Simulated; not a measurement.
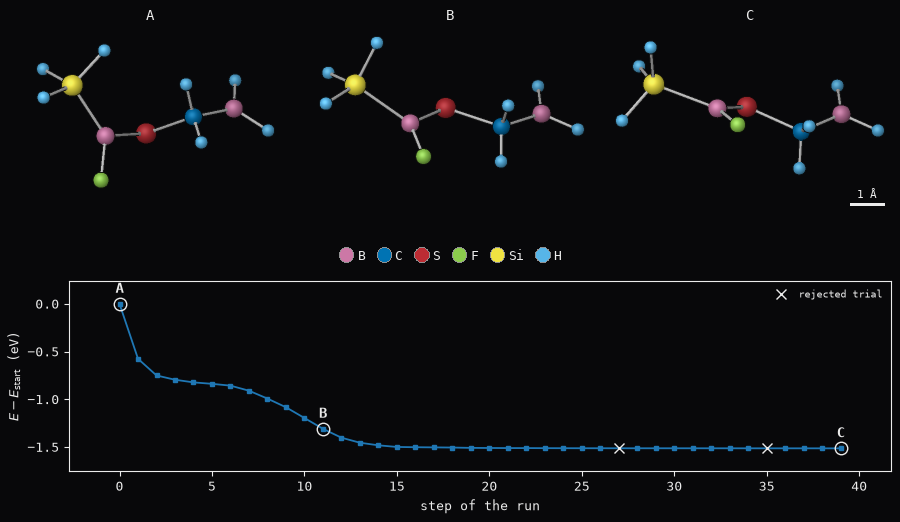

Frames of a relaxation of CH7B2FSSi, marked on the history of the run. A ball-and-stick model, seen at a tilt.

The run was meant to prepare an end point of a later path (torsion) calculation, from a guessed geometry; whether the relaxed structure still is that end point isn't judged here.

Computed with an electronic-structure code, RKS PBE0-D4/def2-SVP. (no spin polarisation; force threshold 0.015 eV/Å; at most 40 steps)

Question: What happens along the run?

Answer: The relaxation stopped without meeting its thresholds, so the last structure isn't shown to be converged. It used up its limit of 40 steps. The energy falls by 1.514 eV in 37 accepted moves (39 points after the start). The largest force component goes from 4.5 to 0.02 eV/Å. The line search rejected the trial steps at points 27, 35 of the run, counted from 0. The largest move after the best rigid fit is that of the F atom, 2.17 Å. By element the largest moves are F 2.17 Å, H 1.74 Å, B 1.00 Å, S 0.90 Å, Si 0.55 Å, C 0.55 Å. Near-neighbour distances that change, for instance: B–S 1.961 → 1.785 Å, B–Si 1.878 → 2.031 Å, B–F 1.471 → 1.336 Å, H–Si 1.460 → 1.498 Å. Bond angles that change, for instance: C–S–B 92.3° → 104.0°, B–C–S 108.3° → 115.8°, H–C–H 109.9° → 104.0°. Among other motions, groups turn about B–S by about 90°, B–Si by about 60°, B–C by about 60°. Cost: 3.1 min on 2 threads of Arm Neoverse V1, on a shared host, peak memory 0.32 GiB. From step 0 to 11: the F atom moves most (1.02 Å), energy −1.309 eV. From step 11 to 39: the F atom moves most (1.29 Å), energy −0.205 eV.

| step | E − E(0), eV | largest force component, eV/Å | note |
| --- | --- | --- | --- |
| 0 | 0.0000 | 4.4575 |  |
| 1 | -0.5754 | 3.2403 |  |
| 2 | -0.7499 | 1.8208 |  |
| 3 | -0.7950 | 1.2918 |  |
| 4 | -0.8224 | 0.3176 |  |
| 5 | -0.8377 | 0.2081 |  |
| 6 | -0.8568 | 0.4791 |  |
| 7 | -0.9098 | 0.5319 |  |
| 8 | -0.9924 | 0.8018 |  |
| 9 | -1.0832 | 0.7601 |  |
| 10 | -1.1957 | 0.6720 |  |
| 12 | -1.4020 | 0.2797 |  |
| 13 | -1.4547 | 0.2508 |  |
| 15 | -1.4991 | 0.1660 |  |
| 16 | -1.5018 | 0.1879 |  |
| 18 | -1.5052 | 0.2050 |  |
| 19 | -1.5087 | 0.1242 |  |
| 21 | -1.5107 | 0.1047 |  |
| 22 | -1.5108 | 0.0523 |  |
| 24 | -1.5121 | 0.0396 |  |
| 25 | -1.5124 | 0.0304 |  |
| 27 | -1.5126 | 0.0529 | rejected |
| 28 | -1.5128 | 0.0165 |  |
| 30 | -1.5129 | 0.0177 |  |
| 31 | -1.5130 | 0.0241 |  |
| 33 | -1.5132 | 0.0214 |  |
| 34 | -1.5133 | 0.0320 |  |
| 36 | -1.5134 | 0.0226 |  |
| 37 | -1.5134 | 0.0461 |  |
| 39 | -1.5136 | 0.0205 |  |
